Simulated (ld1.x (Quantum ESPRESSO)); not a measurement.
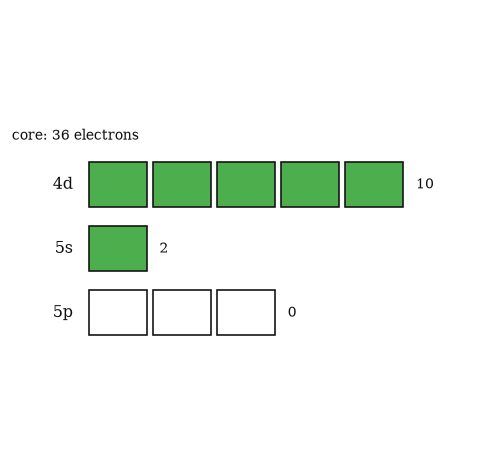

The valence shells of the reference configuration: a box for each of the 2l + 1 orbitals, shaded by the share of the shell that is filled, with the electron count at the right.

Pseudopotential generation for Cd (part 1 of 2)

System: cadmium (Cd, Z = 48), core [Kr], reference valence 4d10 5s2 5p0, valence charge 12.
Method: PAW potential, PBE, scalar-relativistic, made with ld1.x (Quantum ESPRESSO) 7.5.

The input:
```
 &input
   title='Cd', zed=48., rel=1, dft='PBE', iswitch=3,
   config='[Kr] 4d10 4f-2 5s2 5p0',
   nld=4, rlderiv=2.60, eminld=-3.0, emaxld=5.0, deld=0.02
 /
 &inputp
   pseudotype=3, lpaw=.true., tm=.true., lloc=-1, rcloc=2.35,
   nlcc=.true., new_core_ps=.true., rcore=1.85,
   which_augfun='PSQ', rmatch_augfun_nc=.true.,
   file_pseudopw='Cd.UPF', file_wfcaegen='ae.wfc', file_wfcncgen='nc.wfc', file_beta='beta', file_chi='chi', file_wfcusgen='us.wfc'
 /
8
5S  1  0   2.00   0.00  1.60  2.15  0.0
5S  1  0   0.00   0.96  1.60  2.15  0.0
5P  2  1   0.00   0.00  2.00  2.25  0.0
5P  2  1   0.00   1.90  2.00  2.25  0.0
4D  3  2  10.00   0.00  1.50  2.00  0.0
4D  3  2   0.00   0.10  1.50  2.00  0.0
4F  4  3  -2.00   0.05  1.90  2.40  0.0
4F  4  3  -2.00   1.25  1.90  2.40  0.0
 &test
   configts(1)='4d10 5s2 5p0'
 /
```

Input of the test run:
```
 &input
   title='Cd', zed=48., rel=1, dft='PBE', iswitch=2,
   config='[Kr] 4d10 4f-2 5s2 5p0'
 /
 &test
   file_pseudo='Cd.UPF', nconf=8,
   configts(1)='4d10 5s2 5p0',
   configts(2)='4d10 5s1 5p0',
   configts(3)='4d10 5s0 5p0',
   configts(4)='4d9 5s0 5p0',
   configts(5)='4d8 5s0 5p0',
   configts(6)='4d9 5s2 5p1',
   configts(7)='4d9 5s2 5p0',
   configts(8)='4d10 5s0 5p1'
 /
```

Command:
```bash
ld1.x < Cd.in > Cd.out
```

Log:
```
     Program LD1 v.7.5
     --------------------------- All-electron run ----------------------------

     Cd
     scalar relativistic calculation

     atomic number is 48.00
     dft =PBE   lsd =0 sic =0 latt =0  beta=0.20 tr2=1.0E-14
     Exchange-correlation= PBE
                           (   1   4   3   4   0   0   0)
     mesh =1239 r(mesh) =  99.86297 a.u. xmin = -7.00 dx = 0.01250
     1 Ry =  13.60569312 eV, c = 137.03599908

     n l     nl                  e(Ry)          e(Ha)          e(eV)
     1 0     1S 1( 2.00)     -1949.6083      -974.8042    -26525.7728
     2 0     2S 1( 2.00)      -289.4416      -144.7208     -3938.0529
     2 1     2P 1( 6.00)      -259.7080      -129.8540     -3533.5072
     3 0     3S 1( 2.00)       -53.9458       -26.9729      -733.9697
     3 1     3P 1( 6.00)       -44.1926       -22.0963      -601.2706
     4 0     4S 1( 2.00)        -7.7848        -3.8924      -105.9175
     4 1     4P 1( 6.00)        -4.9220        -2.4610       -66.9671
     3 2     3D 1(10.00)       -28.9318       -14.4659      -393.6377
     4 2     4D 1(10.00)        -0.8624        -0.4312       -11.7329
     5 0     5S 1( 2.00)        -0.4159        -0.2080        -5.6592
     5 1     5P 1( 0.00)        -0.0870        -0.0435        -1.1835

     final scf error:  7.0E-15 reached in  26 iterations

     Etot =  -11189.313619 Ry,   -5594.656809 Ha, -152238.367353 eV

     Ekin =   11643.488319 Ry,    5821.744159 Ha,  158417.728944 eV
     Encl =  -27054.241347 Ry,  -13527.120673 Ha, -368091.705440 eV
     Eh   =    4530.042769 Ry,    2265.021385 Ha,   61634.371750 eV
     Exc  =    -308.603360 Ry,    -154.301680 Ha,   -4198.762607 eV

     normalization and overlap integrals

     s(1S/1S) =  1.000000  <r> =   0.0304  <r2> =    0.0012  r(max) =   0.0196
     s(2S/2S) =  1.000000  <r> =   0.1317  <r2> =    0.0204  r(max) =   0.1112
     s(2P/2P) =  1.000000  <r> =   0.1149  <r2> =    0.0161  r(max) =   0.0888
     s(3S/3S) =  1.000000  <r> =   0.3583  <r2> =    0.1468  r(max) =   0.3259
     s(3P/3P) =  1.000000  <r> =   0.3571  <r2> =    0.1480  r(max) =   0.3178
     s(4S/4S) =  1.000000  <r> =   0.8791  <r2> =    0.8757  r(max) =   0.7916
     s(4P/4P) =  1.000000  <r> =   0.9602  <r2> =    1.0567  r(max) =   0.8427
     s(3D/3D) =  1.000000  <r> =   0.3347  <r2> =    0.1333  r(max) =   0.2668
     s(4D/4D) =  1.000000  <r> =   1.2895  <r2> =    2.0329  r(max) =   0.9790
     s(5S/5S) =  1.000000  <r> =   2.8995  <r2> =    9.7602  r(max) =   2.3486
     s(5P/5P) =  1.000000  <r> =   4.5624  <r2> =   25.1869  r(max) =   3.3328

     ------------------------ End of All-electron run ------------------------

     --------------------- Generating PAW atomic setup --------------------

      Generating local potential from pseudized AE potential:
      Matching radius rcloc =   2.3500

      Local pseudo, rcloc= 2.349 Estimated cut-off energy=     4.51 Ry

      Computing core charge for nlcc:

       r > 1.85 : true rho core
      Core charge pseudized with two Bessel functions
      Integrated core pseudo-charge :   4.44
      Wfc-us  5S rcutus= 2.125  Estimated cut-off energy=     9.51 Ry
      Wfc-us  5S rcutus= 2.125  Estimated cut-off energy=    11.52 Ry
      Wfc-us  5P rcutus= 2.234  Estimated cut-off energy=    14.03 Ry
      Wfc-us  5P rcutus= 2.234  Estimated cut-off energy=    16.79 Ry
      Wfc-us  4D rcutus= 2.021  Estimated cut-off energy=    29.10 Ry
      Wfc-us  4D rcutus= 2.021  Estimated cut-off energy=    47.16 Ry
      Wfc-us  4F rcutus= 2.408  Estimated cut-off energy=    23.98 Ry
      Wfc-us  4F rcutus= 2.408  Estimated cut-off energy=    25.07 Ry

     Required augmentation: PSQ   radius:    2.400000

     Q pseudized with Bessel functions
     Expected ecutrho=     260.0956 due to l1=  2   l2=  3

     Estimated PAW energy = -381.832742 Ryd

     The PAW screened D coefficients
     0.47106     0.54890     0.00000     0.00000     0.00000     0.00000
     0.00000     0.00000
     0.54890     0.64086     0.00000     0.00000     0.00000     0.00000
     0.00000     0.00000
     0.00000     0.00000     0.08687     0.19886     0.00000     0.00000
     0.00000     0.00000
     0.00000     0.00000     0.19886     0.44377     0.00000     0.00000
     0.00000     0.00000
     0.00000     0.00000     0.00000     0.00000    -1.89774    -1.28118
     0.00000     0.00000
     0.00000     0.00000     0.00000     0.00000    -1.28118    -1.27141
     0.00000     0.00000
     0.00000     0.00000     0.00000     0.00000     0.00000     0.00000
    -0.04388    -0.05376
     0.00000     0.00000     0.00000     0.00000     0.00000     0.00000
    -0.05376    -0.05534

     The PAW descreened D coefficients (US)
     0.51539     0.56389     0.00000     0.00000     0.00000     0.00000
     0.00000     0.00000
     0.56389     0.61735     0.00000     0.00000     0.00000     0.00000
     0.00000     0.00000
     0.00000     0.00000     0.16822     0.29555     0.00000     0.00000
     0.00000     0.00000
     0.00000     0.00000     0.29555     0.50343     0.00000     0.00000
     0.00000     0.00000
     0.00000     0.00000     0.00000     0.00000     0.56958     1.93013
     0.00000     0.00000
     0.00000     0.00000     0.00000     0.00000     1.93013    -0.69168
     0.00000     0.00000
     0.00000     0.00000     0.00000     0.00000     0.00000     0.00000
    -0.01359     0.45718
     0.00000     0.00000     0.00000     0.00000     0.00000     0.00000
     0.45718     0.11244

     ------------------- End of pseudopotential generation -------------------

     --------------------------- All-electron run ----------------------------

     Cd
     scalar relativistic calculation

     atomic number is 48.00
     dft = SLA  PW   PBX  PBC   lsd =0 sic =0 latt =0  beta=0.20 tr2=1.0E-14
     Exchange-correlation=  SLA  PW   PBX  PBC
                           (   1   4   3   4   0   0   0)
     mesh =1239 r(mesh) =  99.86297 a.u. xmin = -7.00 dx = 0.01250
     1 Ry =  13.60569312 eV, c = 137.03599908

     n l     nl                  e(Ry)          e(Ha)          e(eV)
     1 0     1S 1( 2.00)     -1949.6083      -974.8042    -26525.7728
     2 0     2S 1( 2.00)      -289.4416      -144.7208     -3938.0529
     2 1     2P 1( 6.00)      -259.7080      -129.8540     -3533.5072
     3 0     3S 1( 2.00)       -53.9458       -26.9729      -733.9697
     3 1     3P 1( 6.00)       -44.1926       -22.0963      -601.2706
     4 0     4S 1( 2.00)        -7.7848        -3.8924      -105.9175
     4 1     4P 1( 6.00)        -4.9220        -2.4610       -66.9671
     3 2     3D 1(10.00)       -28.9318       -14.4659      -393.6377
     4 2     4D 1(10.00)        -0.8624        -0.4312       -11.7329
     5 0     5S 1( 2.00)        -0.4159        -0.2080        -5.6592
     5 1     5P 1( 0.00)        -0.0870        -0.0435        -1.1835

     final scf error:  7.0E-15 reached in  26 iterations

     Etot =  -11189.313619 Ry,   -5594.656809 Ha, -152238.367353 eV

     Ekin =   11643.488319 Ry,    5821.744159 Ha,  158417.728944 eV
     Encl =  -27054.241347 Ry,  -13527.120673 Ha, -368091.705440 eV
     Eh   =    4530.042769 Ry,    2265.021385 Ha,   61634.371750 eV
     Exc  =    -308.603360 Ry,    -154.301680 Ha,   -4198.762607 eV

     normalization and overlap integrals

     s(1S/1S) =  1.000000  <r> =   0.0304  <r2> =    0.0012  r(max) =   0.0196
     s(2S/2S) =  1.000000  <r> =   0.1317  <r2> =    0.0204  r(max) =   0.1112
     s(2P/2P) =  1.000000  <r> =   0.1149  <r2> =    0.0161  r(max) =   0.0888
     s(3S/3S) =  1.000000  <r> =   0.3583  <r2> =    0.1468  r(max) =   0.3259
     s(3P/3P) =  1.000000  <r> =   0.3571  <r2> =    0.1480  r(max) =   0.3178
     s(4S/4S) =  1.000000  <r> =   0.8791  <r2> =    0.8757  r(max) =   0.7916
     s(4P/4P) =  1.000000  <r> =   0.9602  <r2> =    1.0567  r(max) =   0.8427
     s(3D/3D) =  1.000000  <r> =   0.3347  <r2> =    0.1333  r(max) =   0.2668
     s(4D/4D) =  1.000000  <r> =   1.2895  <r2> =    2.0329  r(max) =   0.9790
     s(5S/5S) =  1.000000  <r> =   2.8995  <r2> =    9.7602  r(max) =   2.3486
     s(5P/5P) =  1.000000  <r> =   4.5624  <r2> =   25.1869  r(max) =   3.3328

     ------------------------ End of All-electron run ------------------------

     Computing logarithmic derivative in   2.61188
     Computing logarithmic derivative in   2.61188
     Computing the partial wave expansion
     R is outside the sphere for l=    0 j= 0.00
     R is outside the sphere for l=    0 j= 0.00
     R is outside the sphere for l=    1 j= 0.00
     R is outside the sphere for l=    1 j= 0.00
     R is outside the sphere for l=    2 j= 0.00
     R is outside the sphere for l=    2 j= 0.00
     R is outside the sphere for l=    3 j= 0.00
     R is outside the sphere for l=    3 j= 0.00

     ---------------------- Testing the pseudopotential ----------------------

     Cd
     scalar relativistic calculation

     atomic number is 48.00   valence charge is 12.00
     dft = SLA  PW   PBX  PBC   lsd =0 sic =0 latt =0  beta=0.20 tr2=1.0E-14
     mesh =1239 r(mesh) =  99.86297 xmin = -7.00 dx = 0.01250

     n l     nl             e AE (Ry)        e PS (Ry)    De AE-PS (Ry)
     3 2     4D   1(10.00)       -0.86235       -0.86235        0.00000
     1 0     5S   1( 2.00)       -0.41595       -0.41595        0.00000
     2 1     5P   1( 0.00)       -0.08698       -0.08698       -0.00000

     eps = 9.8E-17  iter =  6

     Etot =  -11189.313619 Ry,   -5594.656809 Ha, -152238.367353 eV
     Etotps =  -381.832747 Ry,    -190.916374 Ha,   -5195.099185 eV

     Ekin =     187.450771 Ry,      93.725385 Ha,    2550.397666 eV
     Encl =    -348.406133 Ry,    -174.203066 Ha,   -4740.306923 eV
     Ehrt =      87.725972 Ry,      43.862986 Ha,    1193.572649 eV
     Ecxc =    -308.603357 Ry,    -154.301679 Ha,   -4198.762577 eV
     (Ecc =      -5.166206 Ry,      -2.583103 Ha,     -70.289812 eV)

     ---------------------- End of pseudopotential test ----------------------
```

Output of the test run (extracts):
```
     ---------------------- Testing the pseudopotential ----------------------

     Cd
     scalar relativistic calculation

     atomic number is 48.00   valence charge is 12.00
     dft =SLA  PW   PBX  PBC   lsd =0 sic =0 latt =0  beta=0.20 tr2=1.0E-14
     mesh =1239 r(mesh) =  99.86297 xmin = -7.00 dx = 0.01250

     n l     nl             e AE (Ry)        e PS (Ry)    De AE-PS (Ry)
     3 2     4D   1(10.00)       -0.86235       -0.86235        0.00000
     1 0     5S   1( 2.00)       -0.41595       -0.41595        0.00000
     2 1     5P   1( 0.00)       -0.08698       -0.08698       -0.00000

     eps = 6.4E-16  iter =  6

     Etot =  -11189.313619 Ry,   -5594.656809 Ha, -152238.367353 eV
     Etotps =  -381.832747 Ry,    -190.916374 Ha,   -5195.099185 eV

     Ekin =     187.450771 Ry,      93.725385 Ha,    2550.397665 eV
     Encl =    -348.406133 Ry,    -174.203066 Ha,   -4740.306922 eV
     Ehrt =      87.725972 Ry,      43.862986 Ha,    1193.572649 eV
     Ecxc =    -308.603357 Ry,    -154.301679 Ha,   -4198.762577 eV
     (Ecc =      -5.166206 Ry,      -2.583103 Ha,     -70.289812 eV)

     ---------------------- End of pseudopotential test ----------------------

     ---------------------- Testing the pseudopotential ----------------------

     Cd
     scalar relativistic calculation

     atomic number is 48.00   valence charge is 12.00
     dft =SLA  PW   PBX  PBC   lsd =0 sic =0 latt =0  beta=0.20 tr2=1.0E-14
     mesh =1239 r(mesh) =  99.86297 xmin = -7.00 dx = 0.01250

     n l     nl             e AE (Ry)        e PS (Ry)    De AE-PS (Ry)
     3 2     4D   1(10.00)       -1.50745       -1.50586       -0.00160
     1 0     5S   1( 1.00)       -0.95974       -0.95975        0.00001
     2 1     5P   1( 0.00)       -0.54202       -0.54206        0.00004

     eps = 9.9E-15  iter = 13

     Etot =  -11188.632128 Ry,   -5594.316064 Ha, -152229.095197 eV
     Etotps =  -381.151119 Ry,    -190.575560 Ha,   -5185.825159 eV
     dEtot_ae =       0.681491 Ry
     dEtot_ps =       0.681628 Ry,   Delta E=      -0.000137 Ry

     Ekin =     187.141785 Ry,      93.570893 Ha,    2546.193697 eV
     Encl =    -340.434925 Ry,    -170.217463 Ha,   -4631.853123 eV
     Ehrt =      80.343061 Ry,      40.171530 Ha,    1093.123032 eV
     Ecxc =    -308.201040 Ry,    -154.100520 Ha,   -4193.288766 eV
     (Ecc =      -5.166206 Ry,      -2.583103 Ha,     -70.289812 eV)

     ---------------------- End of pseudopotential test ----------------------

     ---------------------- Testing the pseudopotential ----------------------

     Cd
     scalar relativistic calculation

     atomic number is 48.00   valence charge is 12.00
     dft =SLA  PW   PBX  PBC   lsd =0 sic =0 latt =0  beta=0.20 tr2=1.0E-14
     mesh =1239 r(mesh) =  99.86297 xmin = -7.00 dx = 0.01250

     n l     nl             e AE (Ry)        e PS (Ry)    De AE-PS (Ry)
     3 2     4D   1(10.00)       -2.23756       -2.23507       -0.00248
     1 0     5S   1( 0.00)       -1.56658       -1.56669        0.00011
     2 1     5P   1( 0.00)       -1.07267       -1.07279        0.00012

     eps = 2.5E-15  iter = 13

     Etot =  -11187.373385 Ry,   -5593.686692 Ha, -152211.969123 eV
     Etotps =  -379.892135 Ry,    -189.946068 Ha,   -5168.695810 eV
     dEtot_ae =       1.940234 Ry
     dEtot_ps =       1.940612 Ry,   Delta E=      -0.000378 Ry

     Ekin =     186.140815 Ry,      93.070408 Ha,    2532.574808 eV
     Encl =    -330.892385 Ry,    -165.446192 Ha,   -4502.020242 eV
     Ehrt =      72.612383 Ry,      36.306191 Ha,     987.941799 eV
     Ecxc =    -307.752948 Ry,    -153.876474 Ha,   -4187.192175 eV
     (Ecc =      -5.166206 Ry,      -2.583103 Ha,     -70.289812 eV)

     ---------------------- End of pseudopotential test ----------------------

     ---------------------- Testing the pseudopotential ----------------------

     Cd
     scalar relativistic calculation

     atomic number is 48.00   valence charge is 12.00
     dft =SLA  PW   PBX  PBC   lsd =0 sic =0 latt =0  beta=0.20 tr2=1.0E-14
     mesh =1239 r(mesh) =  99.86297 xmin = -7.00 dx = 0.01250

     n l     nl             e AE (Ry)        e PS (Ry)    De AE-PS (Ry)
     3 2     4D   1( 9.00)       -3.36791       -3.38473        0.01681  !
     1 0     5S   1( 0.00)       -2.37125       -2.37697        0.00572  !
     2 1     5P   1( 0.00)       -1.77919       -1.78196        0.00277

     eps = 5.5E-15  iter = 24

     Etot =  -11184.579779 Ry,   -5592.289889 Ha, -152173.960183 eV
     Etotps =  -377.092878 Ry,    -188.546439 Ha,   -5130.609975 eV
     dEtot_ae =       4.733840 Ry
     dEtot_ps =       4.739870 Ry,   Delta E=      -0.006030 Ry

     Ekin =     179.701241 Ry,      89.850620 Ha,    2444.959937 eV
     Encl =    -311.834559 Ry,    -155.917279 Ha,   -4242.725309 eV
     Ehrt =      61.451844 Ry,      30.725922 Ha,     836.094932 eV
     Ecxc =    -306.411404 Ry,    -153.205702 Ha,   -4168.939535 eV
     (Ecc =      -5.166206 Ry,      -2.583103 Ha,     -70.289812 eV)

     ---------------------- End of pseudopotential test ----------------------

     ---------------------- Testing the pseudopotential ----------------------

     Cd
     scalar relativistic calculation

     atomic number is 48.00   valence charge is 12.00
     dft =SLA  PW   PBX  PBC   lsd =0 sic =0 latt =0  beta=0.20 tr2=1.0E-14
     mesh =1239 r(mesh) =  99.86297 xmin = -7.00 dx = 0.01250

     n l     nl             e AE (Ry)        e PS (Ry)    De AE-PS (Ry)
     3 2     4D   1( 8.00)       -4.59522       -4.59522        0.00000
     1 0     5S   1( 0.00)       -3.24650       -3.24650        0.00000
     2 1     5P   1( 0.00)       -2.56540       -2.56540        0.00000

     eps = 9.9E-29  iter =  3

     Etot =  -11180.606266 Ry,   -5590.303133 Ha, -152119.897787 eV
     Etotps =  -323.539532 Ry,    -161.769766 Ha,   -4401.979582 eV
     dEtot_ae =       8.707353 Ry
     dEtot_ps =      58.293216 Ry,   Delta E=     -49.585863 Ry

     Ekin =     -36.761750 Ry,     -18.380875 Ha,    -500.169090 eV
     Encl =       0.000000 Ry,       0.000000 Ha,       0.000000 eV
     Ehrt =       0.000000 Ry,       0.000000 Ha,       0.000000 eV
     Ecxc =    -286.777782 Ry,    -143.388891 Ha,   -3901.810493 eV
     (Ecc =      -5.166206 Ry,      -2.583103 Ha,     -70.289812 eV)

     ---------------------- End of pseudopotential test ----------------------

     ---------------------- Testing the pseudopotential ----------------------

     Cd
     scalar relativistic calculation

     atomic number is 48.00   valence charge is 12.00
     dft =SLA  PW   PBX  PBC   lsd =0 sic =0 latt =0  beta=0.20 tr2=1.0E-14
     mesh =1239 r(mesh) =  99.86297 xmin = -7.00 dx = 0.01250

     n l     nl             e AE (Ry)        e PS (Ry)    De AE-PS (Ry)
     3 2     4D   1( 9.00)       -1.26867       -1.27356        0.00488
     1 0     5S   1( 2.00)       -0.58792       -0.58777       -0.00015
     2 1     5P   1( 1.00)       -0.18563       -0.18518       -0.00045

     eps = 7.4E-15  iter = 22

     Etot =  -11188.384156 Ry,   -5594.192078 Ha, -152225.721371 eV
     Etotps =  -380.901503 Ry,    -190.450752 Ha,   -5182.428962 eV
     dEtot_ae =       0.929463 Ry
     dEtot_ps =       0.931244 Ry,   Delta E=      -0.001782 Ry

     Ekin =     184.059155 Ry,      92.029578 Ha,    2504.252384 eV
     Encl =    -340.425250 Ry,    -170.212625 Ha,   -4631.721484 eV
     Ehrt =      83.313253 Ry,      41.656627 Ha,    1133.534556 eV
     Ecxc =    -307.848662 Ry,    -153.924331 Ha,   -4188.494419 eV
     (Ecc =      -5.166206 Ry,      -2.583103 Ha,     -70.289812 eV)

     ---------------------- End of pseudopotential test ----------------------

     ---------------------- Testing the pseudopotential ----------------------

     Cd
     scalar relativistic calculation

     atomic number is 48.00   valence charge is 12.00
     dft =SLA  PW   PBX  PBC   lsd =0 sic =0 latt =0  beta=0.20 tr2=1.0E-14
     mesh =1239 r(mesh) =  99.86297 xmin = -7.00 dx = 0.01250

     n l     nl             e AE (Ry)        e PS (Ry)    De AE-PS (Ry)
     3 2     4D   1( 9.00)       -1.80616       -1.81069        0.00454
     1 0     5S   1( 2.00)       -1.07221       -1.07211       -0.00009
     2 1     5P   1( 0.00)       -0.61331       -0.61270       -0.00061

     eps = 9.0E-15  iter = 21

     Etot =  -11187.992505 Ry,   -5593.996252 Ha, -152220.392685 eV
     Etotps =  -380.510328 Ry,    -190.255164 Ha,   -5177.106753 eV
     dEtot_ae =       1.321114 Ry
     dEtot_ps =       1.322419 Ry,   Delta E=      -0.001306 Ry

     Ekin =     183.737418 Ry,      91.868709 Ha,    2499.874925 eV
     Encl =    -333.929284 Ry,    -166.964642 Ha,   -4543.339365 eV
     Ehrt =      77.199116 Ry,      38.599558 Ha,    1050.347479 eV
     Ecxc =    -307.517578 Ry,    -153.758789 Ha,   -4183.989792 eV
     (Ecc =      -5.166206 Ry,      -2.583103 Ha,     -70.289812 eV)

     ---------------------- End of pseudopotential test ----------------------

     ---------------------- Testing the pseudopotential ----------------------

     Cd
     scalar relativistic calculation

     atomic number is 48.00   valence charge is 12.00
     dft =SLA  PW   PBX  PBC   lsd =0 sic =0 latt =0  beta=0.20 tr2=1.0E-14
     mesh =1239 r(mesh) =  99.86297 xmin = -7.00 dx = 0.01250

     n l     nl             e AE (Ry)        e PS (Ry)    De AE-PS (Ry)
     3 2     4D   1(10.00)       -1.62258       -1.62059       -0.00199
     1 0     5S   1( 0.00)       -1.03381       -1.03381        0.00000
     2 1     5P   1( 1.00)       -0.60173       -0.60174        0.00001

     eps = 9.4E-15  iter = 11

     Etot =  -11188.207411 Ry,   -5594.103706 Ha, -152223.316637 eV
     Etotps =  -380.726381 Ry,    -190.363191 Ha,   -5180.046304 eV
     dEtot_ae =       1.106207 Ry
     dEtot_ps =       1.106366 Ry,   Delta E=      -0.000159 Ry

     Ekin =     186.847230 Ry,      93.423615 Ha,    2542.186071 eV
     Encl =    -338.577700 Ry,    -169.288850 Ha,   -4606.584288 eV
     Ehrt =      79.084704 Ry,      39.542352 Ha,    1076.002214 eV
     Ecxc =    -308.080615 Ry,    -154.040307 Ha,   -4191.650302 eV
     (Ecc =      -5.166206 Ry,      -2.583103 Ha,     -70.289812 eV)

     ---------------------- End of pseudopotential test ----------------------
```

(Continued in part 2.) Outcome of the run: generated, with a spurious state above the valence levels.

The run behind this took 2.5 s of wall time on one thread (processor not recorded).
